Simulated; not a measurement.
# A correction line for PBE0-D4/def2-TZVPP: vertical ionisation energy

The vertical ionisation energy (cation less neutral) in eV of 6 molecular compounds of N: x at PBE0-D4/def2-TZVPP, y at CCSD(T)/def2-TZVPP. Shapes, held fixed at every level: PBE0-D4/def2-TZVP. Flexible molecules stand in one conformer, not always the lowest. Programs: an electronic-structure code.

```
                                   molecule  x (eV)  y (eV)
C2H10ClGeNSi (SMILES CC[N]([GeH3])[SiH2]Cl)    8.96    9.14
            C6H16BN (SMILES BN(C(C)C)C(C)C)    8.99    9.19
                         C2H7N (ethanamine)    9.33       ?
             CH8BGeN (SMILES B[N](C)[GeH3])    9.74    9.95
       CH10BNSi2 (SMILES BN([SiH3])[SiH2]C)   10.05   10.42
                   BSiNH6 (SMILES BN[SiH3])   10.66   10.91
```

Problem. Fit y = c + s·x to the known rows and predict y for C2H7N.

Solution. 
1. Means of the 5 rows: x = 9.6800, y = 9.922.
2. Σ(Δx)² = 2.0954, Σ(Δx·Δy) = 2.2223, so the slope is 2.2223/2.0954 = 1.0606.
3. Intercept: 9.922 − (1.0606) × 9.6800 = -0.345. The largest residual of the fit is 0.11.
4. C2H7N: -0.345 + 1.0606 × 9.33 = 9.55 eV.

CCSD(T)/def2-TZVPP gives 9.47 eV, so the prediction is off by +0.08 eV, within the largest residual. Uncorrected, PBE0-D4/def2-TZVPP misses it by -0.14 eV, and the other rows by 0.24 on average. The line overshoots: the miss goes from -0.14 to +0.08. Left out in turn, the other rows are missed by 0.07 eV on average, so much of the error is systematic among these molecules. Cations run unrestricted. Relativity is left out for Ge. Outer-core shells of Ge are correlated, in sets that cover them unevenly.

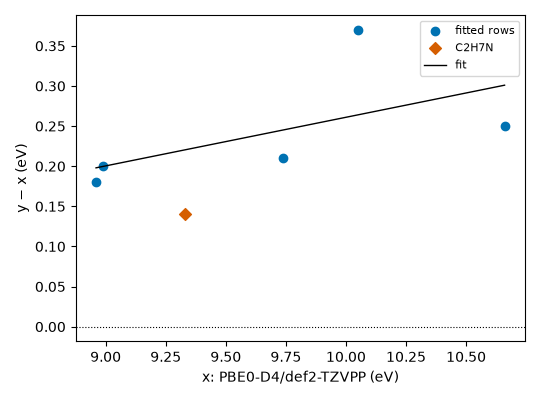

The correction y − x against x, with the fitted line and the withheld molecule.

Wall-clock times with 9 to 24 atoms in the input: PBE0-D4/def2-TZVPP single point (6 runs), 1 to 4.4 s each on 2 to 4 threads, plus one NVIDIA H100 GPU for 3 of the runs; CCSD(T)/def2-TZVPP single point (6 runs), 3.3 to 49 s each on 2 to 4 threads, plus one NVIDIA H100 GPU for 4 of the runs. They ran on 2 to 4 threads of AMD EPYC 7R13 or Arm Neoverse V2 (where recorded), plus one NVIDIA H100 GPU for 7 of the runs. This isn't a like-for-like benchmark. Some hosts and some GPUs were shared with other jobs. The program was a development build.
